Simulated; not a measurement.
# YSe (rocksalt): exact exchange against the cheap answer, part 3 of 3

Aim: see how the gap and pressure of YSe (rocksalt) move with the amount and range of exact exchange, and what each run costs.

DFT at several levels, plane waves, PAW.

### 5 PBE0 form (fraction 0.4)

input.yaml

```yaml
crystal:
  lattice:
    - [0.0, 2.8750011342, 2.8750011342]
    - [2.8750011342, 0.0, 2.8750011342]
    - [2.8750011342, 2.8750011342, 0.0]
  atoms:
    - { symbol: "Y", position: [0.5, 0.5, 0.5] }
    - { symbol: Se, position: [0.0, 0.0, 0.0] }
basis:
  ecutwfc: 420
  ecutrho_ratio: 4
kpoints:
  mp_grid: { grid: [6, 6, 6] }
hamiltonian:
  xc: { exchange: pbe, correlation: pbe, exx: { coeff: 0.4 } }
scf:
  occupations: { method: gaussian, width: 0.05 }
  n_extra_bands: 9
output:
  forces: true
  stress: true
  eigenvalues: true
  populations: true
  dos: { projected: true, de: 0.02 }
```

Launch:

```bash
$ dft run input.yaml --threads 4 --pin off --max-ram 8192MiB --backend cpu --events-out ev --progress --plain --runs-dir out
```

Output:

```text
Warning: output.stress: scf.convergence.dr2_threshold = 1e-7 eV (the SCF's general default) is looser than the 2e-10 eV advised for a printed stress (1e-10 eV for each atom of the cell: 2). What an SCF threshold leaves in a stress goes as its square root, and in the free energy as the threshold itself, and one threshold admits the most on a small cell: of the crystals measured, under no hybrid functional and no lock of the moments, on runs that ended without the residual-converged pass, on stresses that held no estimate of that error, the worst erred by over 100 MPa in a component at 1e-7 eV an atom and by under 5 at 1e-10. Set scf.convergence.dr2_threshold to 2e-10 eV or tighter. The threshold is an SCF's pass mark: one that does not reach it within its budget of iterations ends unconverged, or closes short of it on a stop that the run arms, and scf.convergence.dr2_threshold's page says what that costs each kind of run
Warning: output.stress: scf.exx.energy_threshold = 1e-6 eV is looser than the 2e-8 eV advised for a stress under a hybrid functional (1e-8 eV for each atom of the cell: 2). Every SCF of the exchange loop can meet its threshold on dr2 while the loop round them stops early: no threshold on dr2 bounds what that leaves in the stress. Set scf.exx.energy_threshold to 2e-8 eV or tighter. The threshold is the loop's pass mark: a loop that does not reach it within its budget of cycles ends unconverged, and scf.exx.energy_threshold's page has the law
Warning: RAYON_NUM_THREADS=4 ignored (pool sized by the plan → 4); use --threads N
scf.n_extra_bands = 9 over 14 filled bands (N_el = 27.0): the run solves 23 bands
Engine: dft, aarch64-unknown-linux-gnu
Pseudopotentials: kind: paw
Pseudopotential: Y, paw, valence charge 11, recommended cutoff 420 eV (normal), Y.paw
Pseudopotential: Se, paw, valence charge 16, recommended cutoff 420 eV (normal), Se.paw
Functional definition: unnamed
  parameter a_1 = 0.4
  exchange = (1 - a_1)*pbe_x + a_1*exact_x
  correlation = pbe_c
Crystal: 2 atoms, lattice volume = 47.527 Å³
Basis set: ecut = 420 eV, 941 PW (Γ), exchange–correlation on 60×60×60 points (8 copies of the dense FFT grid, shifted against one another)
Bands: 23, of which v1, the nominal top of the filled ones, is band 14 counted from 1 (13 counted from 0)
Symmetry: 48 space group operations
Space group: Fm-3m (ITA 225), of the structure as read, at distance tolerance 3.6e-5 Å
k-points: 16 of 216
Non-local potential: Y, projectors of the file, l = 0: 3, l = 1: 2, l = 2: 2, l = 3: 1
Non-local potential: Se, projectors of the file, l = 0: 2, l = 1: 2, l = 2: 3, l = 3: 1
PAW form: soft (Blöchl's): semilocal exchange-correlation on the pseudo side does not see the compensation charge
PAW frozen core: Y, regenerated for the run's functional, and the local potential with it (the file was generated under x = pbe(κ = 0.804, μ = 0.2195149727645171), c = pbe(β = 0.06672455060314922))
PAW frozen core: Se, regenerated for the run's functional, and the local potential with it (the file was generated under x = pbe(κ = 0.804, μ = 0.2195149727645171), c = pbe(β = 0.06672455060314922))
PAW one-centre angular grid: Y, 590 points (default); XC on 64 Gauss nodes
PAW one-centre angular grid: Se, 590 points (default); XC on 64 Gauss nodes
Initial density: superposition of atomic densities (neutral atoms: chi_scale 0, normalization atom), corrected by the library's trained network
Initial wavefunctions: pseudopotential atomic-orbital guess
Functional: x = pbe(κ = 0.804, μ = 0.2195149727645171), c = pbe(β = 0.06672455060314922), warm-up for x = 0.6 pbe(κ = 0.804, μ = 0.2195149727645171) + 0.4 exact, c = pbe(β = 0.06672455060314922)
SCF iter   1: F=—  HF=-9321.329050 eV  |F-HF|=—  |Δ(HF+E_count)|=         —  Δρ=1.61e-3  dr2=1.17e-3  ethr=1.77e-3  ⟨swp⟩=7.1  Hψ=1547  notcnv=0
preconditioner: auto → none  [insulator: Δε(μ)=0.265 eV  Ē_g=11.733 eV  σ=0.050 eV  W_gap=0.75  n_scr=14 (ndim 8)  ℏωp=16.2 eV  f_vac=0.000  D(μ)=0.67/eV (n_scr^D=0)]
iter 2 solved again at ethr=3.51e-7 eV; its pass at ethr=4.34e-6 eV (dr2=9.49e-5 eV) is discarded
SCF iter   2: F=—  HF=-9321.328572 eV  |F-HF|=—  |Δ(HF+E_count)|=   4.78e-4  Δρ=4.67e-4  dr2=9.43e-5  ethr=3.51e-7  ⟨swp⟩=2.1  Hψ=1532  notcnv=0  defer=1
SCF iter   3: F=—  HF=-9321.328559 eV  |F-HF|=—  |Δ(HF+E_count)|=   1.32e-5  Δρ=1.04e-4  dr2=2.43e-6  ethr=3.49e-7  ⟨swp⟩=3.1  Hψ=659  notcnv=0  defer=1
SCF iter   4: F=—  HF=-9321.328563 eV  |F-HF|=—  |Δ(HF+E_count)|=   3.65e-6  Δρ=3.33e-5  dr2=1.37e-7  ethr=9.00e-9  ⟨swp⟩=3.0  Hψ=717  notcnv=0
SCF iter   5: F=—  HF=-9321.328563 eV  |F-HF|=—  |Δ(HF+E_count)|=   6.05e-7  Δρ=2.04e-6  dr2=7.21e-10  ethr=5.08e-10  ⟨swp⟩=3.1  Hψ=749  notcnv=0
SCF iter   6: F=-9321.328563 eV  HF=-9321.328563 eV  |F-HF|=3.82e-11  |Δ(HF+E_count)|=   1.87e-9  Δρ=2.26e-7  dr2=2.63e-11  ethr=2.67e-12  ⟨swp⟩=4.0  Hψ=885  notcnv=0
SCF 1 converged in 6 iterations: F = -9321.328563 eV  dr2 = 2.63e-11
Initial density: handed on by an earlier stage of this run
Initial wavefunctions: those handed on with the density
Functional: x = 0.6 pbe(κ = 0.804, μ = 0.2195149727645171) + 0.4 exact, c = pbe(β = 0.06672455060314922)
Frozen-core exchange: fock
iter 1 solved again at ethr=1.65e-4 eV; its pass at ethr=1.00e-1 eV (dr2=4.44e-2 eV) is discarded
SCF iter   1: F=—  HF=-9327.515034 eV  |F-HF|=—  |Δ(HF+E_count)|=         —  Δρ=7.24e-3  dr2=5.17e-2  ethr=1.65e-4  ⟨swp⟩=4.1  Hψ=1811  notcnv=0
preconditioner: auto → none  [insulator: Δε(μ)=0.760 eV  Ē_g=12.800 eV  σ=0.050 eV  W_gap=0.75  n_scr=14 (ndim 8)  ℏωp=14.3 eV  f_vac=0.000  D(μ)=0.67/eV (n_scr^D=0)]
SCF iter   2: F=—  HF=-9327.485522 eV  |F-HF|=—  |Δ(HF+E_count)|=   2.95e-2  Δρ=3.34e-3  dr2=6.48e-3  ethr=1.65e-4  ⟨swp⟩=3.0  Hψ=961  notcnv=0
[... 3 lines left out ...]
SCF 2 converged in 5 iterations: F = -9327.484254 eV  dr2 = 1.36e-8
hybrid outer 1: dexx = +1.981e-2 eV, tail = 2.57e-2 eV
Frozen-core exchange: fock
[... 1 line left out ...]
preconditioner: auto → none  [insulator: Δε(μ)=0.760 eV  Ē_g=12.711 eV  σ=0.050 eV  W_gap=0.75  n_scr=14 (ndim 8)  ℏωp=14.3 eV  f_vac=0.000  D(μ)=0.67/eV (n_scr^D=0)]
[... 3 lines left out ...]
SCF 3 stopped early in 4 iterations: F = -9327.508089 eV  dr2 = 2.69e-5
hybrid outer 2: dexx = +8.759e-4 eV, tail = 2.26e-4 eV, Δε = 6.57e-2 eV (about 6.40e-3 eV left of the loop's levels)
Frozen-core exchange: fock
SCF iter   1: F=—  HF=-9327.507797 eV  |F-HF|=—  |Δ(HF+E_count)|=         —  Δρ=4.56e-5  dr2=1.40e-5  ethr=1.17e-6  ⟨swp⟩=2.8  Hψ=752  notcnv=0
preconditioner: auto → none  [insulator: Δε(μ)=0.759 eV  Ē_g=12.703 eV  σ=0.050 eV  W_gap=0.75  n_scr=14 (ndim 8)  ℏωp=14.3 eV  f_vac=0.000  D(μ)=0.67/eV (n_scr^D=0)]
SCF iter   2: F=—  HF=-9327.507796 eV  |F-HF|=—  |Δ(HF+E_count)|=   3.63e-7  Δρ=1.36e-5  dr2=1.30e-5  ethr=4.26e-9  ⟨swp⟩=3.4  Hψ=676  notcnv=0
SCF iter   3: F=—  HF=-9327.508096 eV  |F-HF|=—  |Δ(HF+E_count)|=   2.99e-4  Δρ=1.70e-5  dr2=3.49e-7  ethr=1.45e-10  ⟨swp⟩=4.1  Hψ=1133  notcnv=0
SCF iter   4: F=—  HF=-9327.508095 eV  |F-HF|=—  |Δ(HF+E_count)|=   1.02e-7  Δρ=6.11e-6  dr2=1.27e-7  ethr=1.45e-10  ⟨swp⟩=3.0  Hψ=742  notcnv=0
SCF iter   5: F=—  HF=-9327.508095 eV  |F-HF|=—  |Δ(HF+E_count)|=   1.22e-9  Δρ=3.53e-6  dr2=1.21e-7  ethr=2.52e-11  ⟨swp⟩=2.0  Hψ=621  notcnv=0
SCF iter   6: F=—  HF=-9327.508095 eV  |F-HF|=—  |Δ(HF+E_count)|=  4.44e-10  Δρ=2.67e-7  dr2=1.19e-7  ethr=6.84e-12  ⟨swp⟩=2.2  Hψ=590  notcnv=0
SCF iter   7: F=—  HF=-9327.508096 eV  |F-HF|=—  |Δ(HF+E_count)|=   7.43e-7  Δρ=4.29e-6  dr2=1.71e-8  ethr=1.00e-12  ⟨swp⟩=5.0  Hψ=1061  notcnv=0
SCF iter   8: F=-9327.508096 eV  HF=-9327.508096 eV  |F-HF|=7.28e-12  |Δ(HF+E_count)|=   5.23e-9  Δρ=1.74e-7  dr2=4.15e-9  ethr=1.00e-12  ⟨swp⟩=4.0  Hψ=850  notcnv=0
SCF 4 converged in 8 iterations: F = -9327.508096 eV  dr2 = 4.15e-9
  Residual-converged pass: ⟨swp⟩=1.7  Hψ=384  notcnv=0  max |occ|·‖R‖ = 2.3e-6 eV (tolerance 2.4e-6 eV)  dr2=4.15e-9  dr2_onsite=6.14e-12  max |Δocc| = 1.5e-104
hybrid outer 3: dexx = +6.862e-7 eV, tail = 2.43e-7 eV, Δε = 6.42e-3 eV (about 2.87e-4 eV left of the loop's levels)
Frozen-core exchange: fock
SCF iter   1: F=—  HF=-9327.508096 eV  |F-HF|=—  |Δ(HF+E_count)|=         —  Δρ=1.55e-6  dr2=9.71e-10  ethr=4.94e-10  ⟨swp⟩=5.1  Hψ=913  notcnv=0
SCF iter   2: F=-9327.508096 eV  HF=-9327.508096 eV  |F-HF|=0.00e0  |Δ(HF+E_count)|=  3.29e-10  Δρ=2.58e-7  dr2=2.10e-10  ethr=2.68e-12  ⟨swp⟩=3.8  Hψ=782  notcnv=0
SCF 5 converged in 2 iterations: F = -9327.508096 eV  dr2 = 2.10e-10
  Residual-converged pass: ⟨swp⟩=2.0  Hψ=463  notcnv=0  max |occ|·‖R‖ = 2.3e-6 eV (tolerance 2.4e-6 eV)  dr2=2.09e-10  dr2_onsite=1.14e-11  max |Δocc| = 1.2e-105
hybrid outer 4: dexx = +7.239e-10 eV, tail = 4.51e-10 eV, Δε = 3.43e-5 eV (about 8.22e-6 eV left of the loop's levels), ΔF = 1.31e-29 eV/Å (tail inf)
hybrid SCF converged: 4 outer / 19 inner (+6 warm-up), last move |dexx| = 7.24e-10 eV, tail = 4.51e-10 eV
Stability not checked: this state was not tested for a lower state beside it, because the functional holds exact exchange (a hybrid, or Hartree-Fock), whose exchange loop this test does not read (fock_operator; see scf.lower_state_search)
Free energy (F): -9327.508096 eV
Frozen-core exchange: fock
Harris-Foulkes:  -9327.508096 eV  (|F-HF|=0.00e0)
Internal energy: -9327.507264 eV  (E = F + TS)
E sigma→0 (E₀):  -9327.507680 eV
Entropy (-TS):   -0.000832 eV (-0.416 meV/atom)
Fermi energy:    13.092847 eV
--- Per-component energies (eV) ---
  E_band       = -562.079016
  E_kinetic    = 424.325831
  E_local      = -2895.613309  (includes V_loc(G=0)·N_el)
  E_nonlocal   = -547.324388
  E_hartree    = 1357.065617
  E_xc         = -177.009915
  E_vxc        = -190.409374  (∫ρ·V_xc dr)
  E_exx        = -170.796058  (= α·E_x^exact, valence–valence)
  E_paw        = -4671.201870  (= ΣΔE_a)
  E_vpaw       = 274.403621  (= ΣTr[D̂ρ^β])
  E_aug_tail   = -0.000573  (compensation charges beyond the density's cutoff)
  E_ewald      = -2644.624043
  E_core_change = -2.328556  (= ΣΔE_core)
  E_smearing   = -0.000832  (= −TS)
  E_closure    = 0.000000  (closes the sum)
  Σ components = -9327.508096   (vs F -9327.508096, Δ=-1.82e-12)
--- Forces (eV/Å), atoms counted from 1 ---
  atom   1  Y      0.00000000     0.00000000     0.00000000
  atom   2  Se    -0.00000000     0.00000000    -0.00000000
  max |Σ_I F_I| component: 1.76e-29 eV/Å
--- Stress (GPa, compression-positive) ---
       -1.506569       0.000000       0.000000
        0.000000      -1.506569      -0.000000
        0.000000      -0.000000      -1.506569
  P = ⅓ Tr σ = -1.5066 GPa (-15.066 kbar)
--- Band table (eV; the first three rows and the last of 16) ---
  k-point 0: bands = ["-43.6241", "-43.6241", "-43.6190", "-43.6190", "-43.6190", "-37.0135", "-14.8112", "-14.8112", "-14.8112", "-5.8173", "8.2431", "8.2431", "8.2431", "12.7445", "12.7445", "12.7445", "14.5828", "14.5828", "14.6064", "19.9929", "26.8909", "26.8909", "26.8909"]
  k-point 1: bands = ["-43.6241", "-43.6241", "-43.6190", "-43.6190", "-43.6189", "-37.0078", "-14.9063", "-14.8142", "-14.8142", "-5.5209", "6.6421", "7.5184", "7.5184", "13.0690", "13.9042", "13.9042", "15.8072", "15.8072", "16.2334", "21.2220", "24.2697", "24.9687", "24.9687"]
  k-point 2: bands = ["-43.6240", "-43.6240", "-43.6189", "-43.6189", "-43.6188", "-36.9977", "-15.0909", "-14.8231", "-14.8231", "-4.8813", "4.5546", "6.5212", "6.5212", "14.1612", "15.3825", "15.3825", "17.8053", "18.3129", "18.3129", "21.7988", "21.9807", "21.9807", "25.3466"]
  k-point 15: bands = ["-43.6243", "-43.6240", "-43.6189", "-43.6187", "-43.6186", "-36.9838", "-15.0355", "-14.9549", "-14.9252", "-4.8804", "5.4292", "6.0581", "6.1922", "12.0394", "16.1608", "16.3460", "17.4508", "17.6593", "19.2660", "21.6557", "23.0842", "23.9211", "25.7712"]
--- Löwdin populations: 2 sites ---
  site symbol       q [e]
     0      Y     10.5610
     1     Se     16.3491
  spilling = 0.003330 (of n_electrons = 27.000000)
```

Wall time 14 s (4 threads of Arm Neoverse V2, shared host); peak memory 1.5 GiB.

Read off: volume 23.764 Å³/atom, pressure -1.51 GPa, no gap.

States per cell in windows of 1 eV (zero at the Fermi level), total and by projection:

```csv
from,to,total,Y 4d,Se 4p,Y 5s
-7,-6,3.10,0.63,2.39,0.01
-6,-5,0.46,0.06,0.39,0.00
-5,-4,0.00,0.00,0.00,0.00
-4,-3,0.00,0.00,0.00,0.00
-3,-2,0.11,0.10,0.01,0.00
-2,-1,0.30,0.25,0.03,0.00
-1,0,0.49,0.40,0.04,0.01
0,1,0.66,0.51,0.06,0.02
1,2,0.87,0.65,0.04,0.04
2,3,1.72,1.36,0.08,0.09
3,4,2.87,2.16,0.19,0.25
4,5,2.82,1.66,0.23,0.30
5,6,0.78,0.33,0.09,0.08
```

Below -7 eV the file holds 2.4 more states, down to its end at -10 eV.

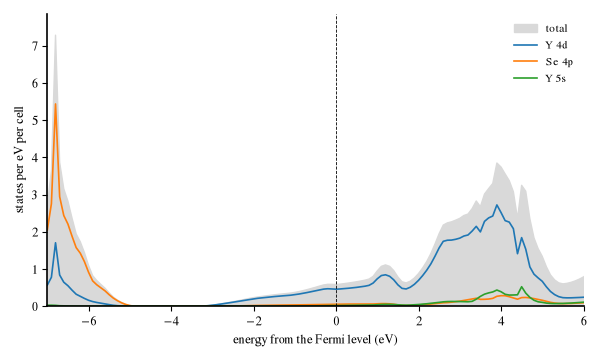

Total and projected density of states, in bins of 0.1 eV; the range shown is -7 to 6 eV.

The projection uses the shells of the potentials' files: it has no valence p orbitals on Y, so such weight is missing from the shares.

### 6 All levels side by side

What follows sums up all 3 parts.

| level | exact exchange | gap on the mesh (eV) | change of gap (eV) | pressure (GPa) | wall time | CPU time |
| --- | --- | --- | --- | --- | --- | --- |
| PBE | 0.00 | metal | 0 | 0.8 | 0.47 s | 1.3 s |
| HSE06 form (fraction 0.45, screening 0.5 Å⁻¹) | 0.45 | metal | 0 | -0.6 | 13 s | 43 s |
| HSE06 form (screening 0.15 Å⁻¹) | 0.25 | metal | 0 | -0.7 | 11 s | 39 s |
| PBE0 form (fraction 0.4) | 0.40 | metal | 0 | -1.5 | 14 s | 47 s |

Changes count from PBE. Times are on 4 threads of Arm Neoverse V2, shared host; the hybrid runs also made densities of states.

Every hybrid shown leaves the cell metallic on this mesh. The pressure spans -1.5 to 0.8 GPa, negative where a level wants a smaller cell on this coarse mesh, whose own error is in all of them. «metal» means no gap on the mesh; bands that overlap can still move apart without opening one. The median run with exact exchange took 34 times the CPU time of the cheap one. Gaps are over this coarse mesh alone, and total energies of different levels can't be compared. Spin polarisation wasn't allowed in this run. The program warned that the SCF threshold is loose for the stress of this hybrid run. For a metal under a hybrid functional this mesh is coarse.
